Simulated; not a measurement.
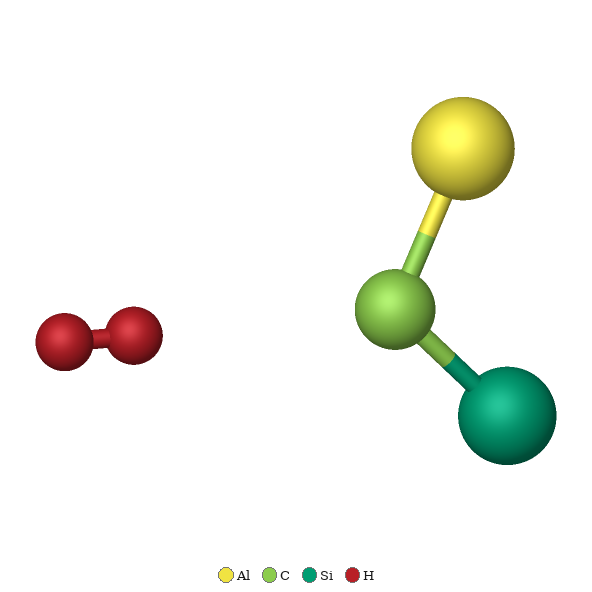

Source: calculation with the program.

Ball-and-stick drawing of a structure.

The species is neutral and a spin doublet.

Question: Give the formula.

Answer: CH2AlSi, 5 atoms: 1 carbon, 2 hydrogen, 1 aluminium and 1 silicon. Judged by distances it falls into 2 fragments: CAlSi, H2.

Question: Give the symmetry (Schoenflies symbol).

Answer: Cs.

Question: Count the bonded pairs by element.

Answer: 1 C–Al, 1 C–Si, 1 H–H. Sticks follow a distance rule.

Question: How many atoms are distinct by symmetry?

Answer: 5: 1 Al, 1 C, 1 Si, 1 H, 1 H.

Time and hardware: the PBE0-D4/def2-TZVP run behind this (5 atoms in its input) took 89 s on 2 threads of Arm Neoverse V1. The host was shared, so the time is rough. The program was a development build.
